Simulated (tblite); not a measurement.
C2H6O2SSi: geometry relaxation (part 1 of 2)

System: C2H6O2SSi, SMILES OC(=S)OC[SiH3].
Method: GFN2-xTB, R-SCC (tblite 0.8.0).

The geometry: force field.

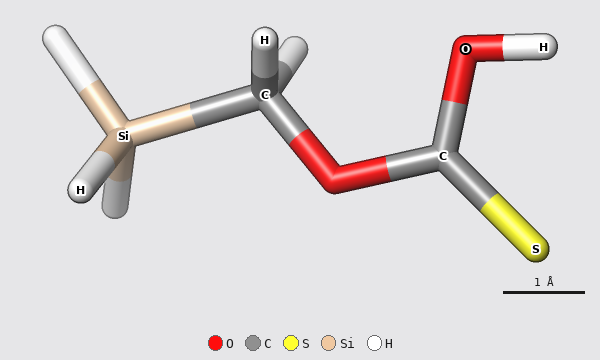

The structure as given in the input (stick view, seen at a tilt). Bond lengths as drawn: C–H 1.08 to 1.12 Å, C–O 1.37 to 1.42 Å, C–S 1.66 Å, C–Si 1.85 Å, H–O 1.00 Å and H–Si 1.46 to 1.51 Å.

Input file (run.py)
```python
# GFN2-xTB geometry optimisation with ASE
import json
import numpy as np
from ase.io import read
from tblite.ase import TBLite
from ase.units import Hartree
from ase.units import Debye
from ase.optimize import FIRE2

atoms = read("input.xyz")
start = atoms.get_positions()

atoms.calc = TBLite(method="GFN2-xTB", verbosity=0)
opt = FIRE2(atoms, trajectory="opt.traj", logfile="-")
done = opt.run(fmax=0.05, steps=300)
print("converged:", done, "after", opt.nsteps, "steps")
print(f"E: {atoms.get_potential_energy() / Hartree:.6f} Eh")
print(f"Dipole: {np.linalg.norm(atoms.get_dipole_moment()) / Debye:.4f} D")
for a, q in zip(atoms, atoms.get_charges()):
    print(f"{a.symbol}{a.index + 1} {q:+.4f}")
print("Final positions (angstrom):")
for a in atoms:
    print(f"{a.symbol:<2} {a.x:12.6f} {a.y:12.6f} {a.z:12.6f}")
print(f"largest displacement {np.linalg.norm(atoms.positions - start, axis=1).max():.4f} angstrom")
json.dump(dict(energy=atoms.get_potential_energy(), forces=atoms.get_forces().tolist(), dipole=atoms.get_dipole_moment().tolist(), charges=atoms.get_charges().tolist(),
               symbols=atoms.get_chemical_symbols(), start=start.tolist(), final=atoms.positions.tolist(), success=bool(done)), open("results.json", "w"))
```

File input.xyz
```
12

O     -1.512100     0.160300     1.788200
C     -1.439900     1.076800     0.766000
S     -2.422600     2.413000     0.677000
O     -0.426100     0.814300    -0.164800
C      0.292800    -0.406300    -0.020500
Si     1.566400    -0.688100    -1.338800
H     -2.237900     0.531100     2.365700
H      0.851000    -0.325500     0.952900
H     -0.386400    -1.240600     0.060800
H      0.922700    -0.838900    -2.646100
H      2.546400     0.404600    -1.368800
H      2.322900    -1.956000    -1.037500
```

Command:
```bash
python run.py
```

Log
```
Step     Time          Energy          fmax
FIRE2:    0 18:58:58     -555.878801        2.725997
FIRE2:    1 18:58:58     -556.096161        1.572943
FIRE2:    2 18:58:58     -556.165717        1.102582
FIRE2:    3 18:58:58     -556.185040        0.495149
FIRE2:    4 18:58:58     -556.190784        0.388201
FIRE2:    5 18:58:58     -556.195343        0.290844
FIRE2:    6 18:58:58     -556.198436        0.309404
FIRE2:    7 18:58:58     -556.201882        0.351802
FIRE2:    8 18:58:58     -556.206287        0.262066
FIRE2:    9 18:58:58     -556.210709        0.200580
FIRE2:   10 18:58:58     -556.214508        0.205054
FIRE2:   11 18:58:58     -556.218186        0.205360
FIRE2:   12 18:58:58     -556.221882        0.181123
FIRE2:   13 18:58:58     -556.225263        0.150268
FIRE2:   14 18:58:58     -556.228471        0.133498
FIRE2:   15 18:58:58     -556.231539        0.123797
FIRE2:   16 18:58:58     -556.234334        0.114291
FIRE2:   17 18:58:58     -556.236964        0.097093
FIRE2:   18 18:58:58     -556.239371        0.082345
FIRE2:   19 18:58:58     -556.241614        0.081818
FIRE2:   20 18:58:58     -556.243673        0.080539
FIRE2:   21 18:58:58     -556.245601        0.077796
FIRE2:   22 18:58:58     -556.247388        0.073492
FIRE2:   23 18:58:58     -556.249075        0.068177
FIRE2:   24 18:58:58     -556.250820        0.061690
FIRE2:   25 18:58:58     -556.252620        0.054295
FIRE2:   26 18:58:58     -556.254470        0.046288
converged: True after 26 steps
E: -20.441975 Eh
Dipole: 4.5456 D
O1 -0.3699
C2 +0.3520
S3 -0.3765
O4 -0.2392
C5 -0.0284
Si6 +0.4503
H7 +0.3411
H8 +0.0362
H9 +0.0360
H10 -0.0614
H11 -0.0614
H12 -0.0789
Final positions (angstrom):
O     -1.507371     0.203735     1.750351
C     -1.379088     1.059014     0.728182
S     -2.311876     2.386662     0.583219
O     -0.454301     0.762628    -0.153742
C      0.308880    -0.435591     0.053537
Si     1.572859    -0.657024    -1.366969
H     -2.210907     0.498857     2.345569
H      0.808688    -0.368565     1.023696
H     -0.380124    -1.282814     0.107394
H      0.869202    -0.783824    -2.639255
H      2.502923     0.467628    -1.374061
H      2.258314    -1.906005    -1.023820
largest displacement 0.1475 angstrom
```

Trajectory as extended XYZ (Å, eV, eV/Å), 27 frames, from step=0 to step=26
```
12
Properties=species:S:1:pos:R:3:forces:R:3 step=0 energy=-555.87880
O    -1.5121    0.1603    1.7882   -1.0380   1.9106  -0.6834
C    -1.4399    1.0768    0.7660    1.4786  -0.5105  -0.7912
S    -2.4226    2.4130    0.6770    1.0530  -1.3870   0.0052
O    -0.4261    0.8143   -0.1648   -2.2521   0.5612   1.4298
C     0.2928   -0.4063   -0.0205    0.1212   0.6041   1.8478
Si    1.5664   -0.6881   -1.3388    1.2557  -0.4487  -1.2043
H    -2.2379    0.5311    2.3657    0.8154  -0.7037  -0.4056
H     0.8510   -0.3255    0.9529   -0.4597  -0.2870  -0.4430
H    -0.3864   -1.2406    0.0608   -0.3412  -0.2760   0.1185
H     0.9227   -0.8389   -2.6461   -0.0255   0.0382   0.0693
H     2.5464    0.4046   -1.3688   -0.1565  -0.0293   0.0476
H     2.3229   -1.9560   -1.0375   -0.4511   0.5282   0.0093
12
Properties=species:S:1:pos:R:3:forces:R:3 step=1 energy=-556.09616
O    -1.5225    0.1794    1.7814   -0.3064   0.9879  -0.6626
C    -1.4251    1.0717    0.7581    0.7310  -0.1061  -0.3997
S    -2.4121    2.3991    0.6771    0.8121  -0.9865  -0.0737
O    -0.4486    0.8199   -0.1505   -1.2992   0.1461   0.8745
C     0.2940   -0.4003   -0.0020    0.0398   0.2933   0.7794
Si    1.5790   -0.6926   -1.3508    0.6351  -0.2186  -0.6185
H    -2.2298    0.5241    2.3616    0.2572  -0.3100  -0.0776
H     0.8464   -0.3284    0.9485   -0.2481  -0.1761   0.0165
H    -0.3898   -1.2434    0.0620   -0.1552  -0.0644   0.1285
H     0.9224   -0.8385   -2.6454   -0.0605   0.0228  -0.0175
H     2.5448    0.4043   -1.3683   -0.0652   0.0400   0.0261
H     2.3184   -1.9507   -1.0374   -0.3406   0.3715   0.0246
12
Properties=species:S:1:pos:R:3:forces:R:3 step=2 energy=-556.16572
O    -1.5347    0.2081    1.7666    0.6064  -0.4127  -0.3744
C    -1.4034    1.0663    0.7463   -0.7626   0.4836   0.6327
S    -2.3924    2.3744    0.6760    0.2553  -0.1161  -0.2092
O    -0.4844    0.8262   -0.1271    0.7282  -0.5475  -0.6031
C     0.2955   -0.3915    0.0232   -0.2431  -0.1382  -0.6483
Si    1.5976   -0.6991   -1.3689   -0.1406   0.1475   0.0605
H    -2.2199    0.5143    2.3575   -0.4492   0.1803   0.3505
H     0.8394   -0.3331    0.9454    0.1076  -0.0233   0.7154
H    -0.3946   -1.2464    0.0647    0.0931   0.2047   0.1459
H     0.9214   -0.8379   -2.6451   -0.1083   0.0032  -0.1351
H     2.5427    0.4047   -1.3676    0.0602   0.1386  -0.0029
H     2.3101   -1.9414   -1.0370   -0.1471   0.0800   0.0681
12
Properties=species:S:1:pos:R:3:forces:R:3 step=3 energy=-556.18504
O    -1.5307    0.2008    1.7692    0.2878  -0.0315  -0.3559
C    -1.4096    1.0685    0.7501   -0.2269   0.2510   0.2445
S    -2.3963    2.3797    0.6758    0.3614  -0.2901  -0.1743
O    -0.4751    0.8238   -0.1333    0.1023  -0.3155  -0.1381
C     0.2948   -0.3937    0.0161   -0.1117  -0.0256  -0.2253
Si    1.5930   -0.6974   -1.3646    0.0324   0.0613  -0.0935
H    -2.2230    0.5169    2.3591   -0.1946   0.0216   0.1772
H     0.8411   -0.3321    0.9475   -0.0152  -0.0649   0.4728
H    -0.3933   -1.2453    0.0644    0.0227   0.1218   0.1368
H     0.9214   -0.8380   -2.6455   -0.0932   0.0085  -0.1034
H     2.5433    0.4049   -1.3678    0.0280   0.1120   0.0033
H     2.3117   -1.9433   -1.0370   -0.1931   0.1514   0.0558
12
Properties=species:S:1:pos:R:3:forces:R:3 step=4 energy=-556.19078
O    -1.5291    0.2006    1.7672    0.1428   0.0047  -0.1977
C    -1.4110    1.0699    0.7514   -0.0570   0.1341   0.1290
S    -2.3944    2.3781    0.6750    0.2847  -0.1874  -0.1751
O    -0.4745    0.8221   -0.1341    0.0227  -0.2452  -0.0995
C     0.2941   -0.3939    0.0149   -0.0388  -0.0170  -0.1124
Si    1.5932   -0.6970   -1.3651    0.0194   0.0720  -0.0945
H    -2.2241    0.5171    2.3601   -0.0741  -0.0406   0.0827
H     0.8411   -0.3324    0.9500   -0.0582  -0.0716   0.3771
H    -0.3932   -1.2446    0.0651    0.0058   0.0921   0.1299
H     0.9209   -0.8380   -2.6460   -0.0880   0.0098  -0.0985
H     2.5435    0.4054   -1.3677    0.0254   0.1090   0.0022
H     2.3106   -1.9425   -1.0367   -0.1847   0.1400   0.0569
12
Properties=species:S:1:pos:R:3:forces:R:3 step=5 energy=-556.19534
O    -1.5272    0.2004    1.7648   -0.0115   0.0362  -0.0195
C    -1.4123    1.0715    0.7530    0.1363  -0.0081  -0.0019
S    -2.3917    2.3761    0.6735    0.1876  -0.0562  -0.1765
O    -0.4739    0.8197   -0.1351   -0.0614  -0.1591  -0.0605
C     0.2934   -0.3941    0.0134    0.0481  -0.0102   0.0249
Si    1.5934   -0.6965   -1.3658    0.0011   0.0869  -0.0939
H    -2.2253    0.5170    2.3612    0.0542  -0.1057  -0.0184
H     0.8408   -0.3329    0.9536   -0.1089  -0.0781   0.2581
H    -0.3931   -1.2437    0.0662   -0.0134   0.0543   0.1201
H     0.9202   -0.8379   -2.6468   -0.0809   0.0120  -0.0910
H     2.5437    0.4063   -1.3677    0.0214   0.1045   0.0003
H     2.3091   -1.9413   -1.0362   -0.1726   0.1236   0.0582
12
Properties=species:S:1:pos:R:3:forces:R:3 step=6 energy=-556.19844
O    -1.5259    0.2006    1.7629   -0.1038   0.0410   0.1080
C    -1.4124    1.0727    0.7542    0.2681  -0.1205  -0.0967
S    -2.3885    2.3743    0.6714    0.1037   0.0595  -0.1771
O    -0.4738    0.8171   -0.1362   -0.1080  -0.0861  -0.0399
C     0.2932   -0.3943    0.0125    0.1175  -0.0121   0.1423
Si    1.5936   -0.6956   -1.3670   -0.0201   0.1033  -0.0887
H    -2.2259    0.5164    2.3620    0.1326  -0.1427  -0.0818
H     0.8400   -0.3338    0.9577   -0.1495  -0.0800   0.1497
H    -0.3931   -1.2427    0.0677   -0.0258   0.0192   0.1084
H     0.9191   -0.8378   -2.6480   -0.0728   0.0152  -0.0807
H     2.5440    0.4076   -1.3677    0.0159   0.0988  -0.0023
H     2.3069   -1.9397   -1.0355   -0.1577   0.1044   0.0589
12
Properties=species:S:1:pos:R:3:forces:R:3 step=7 energy=-556.20188
O    -1.5255    0.2009    1.7621   -0.1044   0.0172   0.1459
C    -1.4110    1.0729    0.7546    0.2869  -0.1593  -0.1268
S    -2.3857    2.3732    0.6689    0.0637   0.1173  -0.1749
O    -0.4744    0.8146   -0.1372   -0.0986  -0.0488  -0.0424
C     0.2937   -0.3945    0.0126    0.1456  -0.0238   0.2025
Si    1.5936   -0.6944   -1.3683   -0.0391   0.1163  -0.0780
H    -2.2256    0.5151    2.3621    0.1375  -0.1391  -0.0892
H     0.8385   -0.3349    0.9617   -0.1665  -0.0752   0.0823
H    -0.3932   -1.2419    0.0695   -0.0258  -0.0037   0.0969
H     0.9180   -0.8376   -2.6493   -0.0658   0.0192  -0.0692
H     2.5443    0.4092   -1.3677    0.0097   0.0928  -0.0053
H     2.3044   -1.9379   -1.0347   -0.1432   0.0870   0.0583
12
Properties=species:S:1:pos:R:3:forces:R:3 step=8 energy=-556.20629
O    -1.5257    0.2012    1.7623   -0.0335  -0.0219   0.1057
C    -1.4085    1.0722    0.7542    0.2059  -0.1271  -0.1005
S    -2.3831    2.3731    0.6660    0.0694   0.1126  -0.1687
O    -0.4753    0.8125   -0.1383   -0.0441  -0.0476  -0.0599
C     0.2949   -0.3948    0.0137    0.1314  -0.0414   0.2006
Si    1.5934   -0.6928   -1.3697   -0.0531   0.1228  -0.0622
H    -2.2246    0.5134    2.3617    0.0853  -0.1044  -0.0529
H     0.8366   -0.3361    0.9650   -0.1590  -0.0645   0.0613
H    -0.3934   -1.2413    0.0713   -0.0145  -0.0136   0.0866
H     0.9167   -0.8374   -2.6507   -0.0604   0.0238  -0.0575
H     2.5446    0.4108   -1.3677    0.0034   0.0873  -0.0083
H     2.3018   -1.9361   -1.0337   -0.1307   0.0740   0.0560
12
Properties=species:S:1:pos:R:3:forces:R:3 step=9 energy=-556.21071
O    -1.5261    0.2013    1.7631    0.0690  -0.0580   0.0198
C    -1.4053    1.0709    0.7532    0.0687  -0.0511  -0.0414
S    -2.3808    2.3736    0.6628    0.1066   0.0622  -0.1581
O    -0.4763    0.8105   -0.1394    0.0324  -0.0710  -0.0790
C     0.2965   -0.3952    0.0158    0.0829  -0.0596   0.1442
Si    1.5930   -0.6908   -1.3712   -0.0608   0.1207  -0.0418
H    -2.2234    0.5115    2.3610    0.0079  -0.0561   0.0029
H     0.8341   -0.3375    0.9680   -0.1298  -0.0499   0.0816
H    -0.3937   -1.2409    0.0732    0.0040  -0.0150   0.0775
H     0.9154   -0.8370   -2.6520   -0.0567   0.0289  -0.0459
H     2.5448    0.4125   -1.3678   -0.0032   0.0824  -0.0114
H     2.2990   -1.9343   -1.0327   -0.1209   0.0665   0.0516
12
Properties=species:S:1:pos:R:3:forces:R:3 step=10 energy=-556.21451
O    -1.5259    0.2009    1.7638    0.1376  -0.0660  -0.0536
C    -1.4023    1.0695    0.7522   -0.0468   0.0171   0.0071
S    -2.3782    2.3746    0.6592    0.1460   0.0031  -0.1439
O    -0.4768    0.8086   -0.1409    0.0904  -0.0953  -0.0782
C     0.2985   -0.3961    0.0186    0.0204  -0.0709   0.0595
Si    1.5921   -0.6884   -1.3726   -0.0617   0.1087  -0.0187
H    -2.2224    0.5096    2.3606   -0.0421  -0.0223   0.0378
H     0.8312   -0.3388    0.9708   -0.0880  -0.0346   0.1244
H    -0.3939   -1.2407    0.0753    0.0218  -0.0173   0.0693
H     0.9140   -0.8366   -2.6534   -0.0539   0.0347  -0.0342
H     2.5449    0.4145   -1.3679   -0.0103   0.0780  -0.0143
H     2.2959   -1.9324   -1.0315   -0.1136   0.0648   0.0449
12
Properties=species:S:1:pos:R:3:forces:R:3 step=11 energy=-556.21819
O    -1.5245    0.2001    1.7639    0.1260  -0.0361  -0.0657
C    -1.4005    1.0686    0.7515   -0.0708   0.0301   0.0077
S    -2.3750    2.3753    0.6552    0.1575  -0.0245  -0.1295
O    -0.4764    0.8063   -0.1426    0.0953  -0.0959  -0.0466
C     0.3001   -0.3973    0.0211   -0.0232  -0.0689  -0.0040
Si    1.5909   -0.6857   -1.3738   -0.0570   0.0903   0.0012
H    -2.2220    0.5080    2.3606   -0.0283  -0.0227   0.0242
H     0.8282   -0.3402    0.9740   -0.0524  -0.0238   0.1535
H    -0.3938   -1.2408    0.0774    0.0294  -0.0293   0.0612
H     0.9125   -0.8359   -2.6548   -0.0509   0.0407  -0.0224
H     2.5450    0.4167   -1.3682   -0.0179   0.0737  -0.0167
H     2.2927   -1.9304   -1.0302   -0.1076   0.0663   0.0372
12
Properties=species:S:1:pos:R:3:forces:R:3 step=12 energy=-556.22188
O    -1.5224    0.1991    1.7634    0.0577   0.0123  -0.0287
C    -1.3998    1.0682    0.7510   -0.0126  -0.0095  -0.0308
S    -2.3712    2.3756    0.6511    0.1374  -0.0128  -0.1174
O    -0.4752    0.8037   -0.1444    0.0554  -0.0718   0.0006
C     0.3011   -0.3988    0.0230   -0.0314  -0.0547  -0.0154
Si    1.5896   -0.6828   -1.3747   -0.0489   0.0706   0.0128
H    -2.2219    0.5066    2.3608    0.0279  -0.0462  -0.0208
H     0.8256   -0.3414    0.9778   -0.0355  -0.0196   0.1457
H    -0.3935   -1.2410    0.0795    0.0248  -0.0514   0.0528
H     0.9109   -0.8351   -2.6560   -0.0471   0.0465  -0.0103
H     2.5448    0.4190   -1.3685   -0.0262   0.0690  -0.0182
H     2.2893   -1.9283   -1.0289   -0.1014   0.0675   0.0297
12
Properties=species:S:1:pos:R:3:forces:R:3 step=13 energy=-556.22526
O    -1.5201    0.1985    1.7627   -0.0028   0.0451   0.0080
C    -1.3994    1.0678    0.7503    0.0625  -0.0599  -0.0680
S    -2.3669    2.3758    0.6467    0.1022   0.0181  -0.1086
O    -0.4738    0.8010   -0.1457    0.0093  -0.0409   0.0331
C     0.3015   -0.4006    0.0243   -0.0088  -0.0365   0.0248
Si    1.5880   -0.6799   -1.3753   -0.0390   0.0543   0.0146
H    -2.2216    0.5050    2.3607    0.0726  -0.0643  -0.0555
H     0.8232   -0.3425    0.9821   -0.0379  -0.0214   0.1007
H    -0.3930   -1.2418    0.0817    0.0130  -0.0755   0.0439
H     0.9092   -0.8339   -2.6570   -0.0425   0.0521   0.0023
H     2.5444    0.4214   -1.3689   -0.0352   0.0635  -0.0188
H     2.2856   -1.9261   -1.0276   -0.0933   0.0654   0.0237
```

Cost: the tblite run behind this (12 atoms in its input) took 3.6 s of wall time on one thread of AMD EPYC (Zen 3). The host was shared, so the time is rough.
